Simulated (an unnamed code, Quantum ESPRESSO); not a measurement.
# N on top sites of TaN(001): the work function of the upper face at a withheld member of a series

Method. Quantum ESPRESSO 7.5, PBE, GBRV ultrasoft. Slabs of 3 layers, covered on the upper face; adsorbates and the top layer relax in a periodic cell, the rest is held (the clean slab relaxes both outer layers); a run under open boundaries (ESM, bc1) gives both vacuum levels. Cells of one to 6 surface sites carry the coverages, on meshes of like density; cold smearing of 0.02 Ry. The slabs take the lattice constants of the bulk relaxed by the same program. The series steps the coverage.

```
 coverage  work function of the upper face (eV)
     0 ML                                 3.363
0.1667 ML                                 5.419
  0.25 ML                                 6.116
0.3333 ML                                 6.578
   0.5 ML                                 8.176
0.6667 ML                                 8.508
     1 ML                                 9.330
```

**Question.** What is the work function of the upper face at 0.75 ML?

**Fit.** The rows at 0.6667 ML and 1 ML give a slope of (9.330 − (8.508))/(1 − (0.6667)) = 2.466, so a straight line gives 8.713 eV. A parabola through these and the row at 0.5 ML gives 8.694 eV.

**The withheld run.** 8.790 eV. The line misses by −0.077 and the parabola by −0.096 eV.

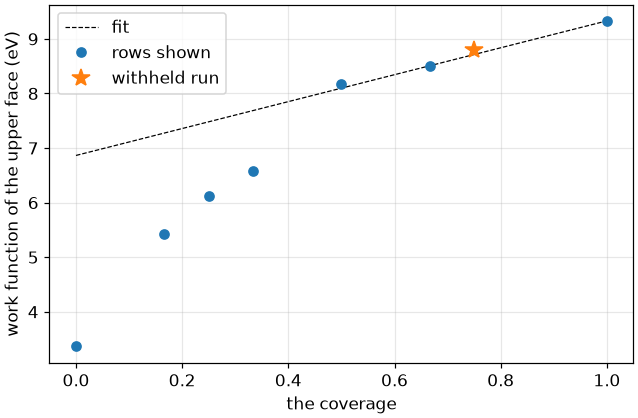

The rows shown, the fit and the withheld run.

**Limits.** Thin slabs, one site and one ordered pattern a coverage; no reconstruction or subsurface sites; meshes differ a little between cells.

Measured cost of this study's runs, whether or not they are used above (Quantum ESPRESSO's pw.x, PBE, 6 to 37 atoms, k-mesh 3×4×1 to 7×7×1, cutoff 40 Ry), all on 16 MPI ranks of Arm Neoverse V2, shared host:

| run | runs | wall time |
| --- | --- | --- |
| relaxation of atoms | 8 | 41 s to 58 min each |
| SCF | 8 | 14 s to 12 min each |

[Logs are printed without paths, hosts, clocks, repeated set-up lines and the standing remarks that a program may print on its own settings, such as how far it seeks lower states.]
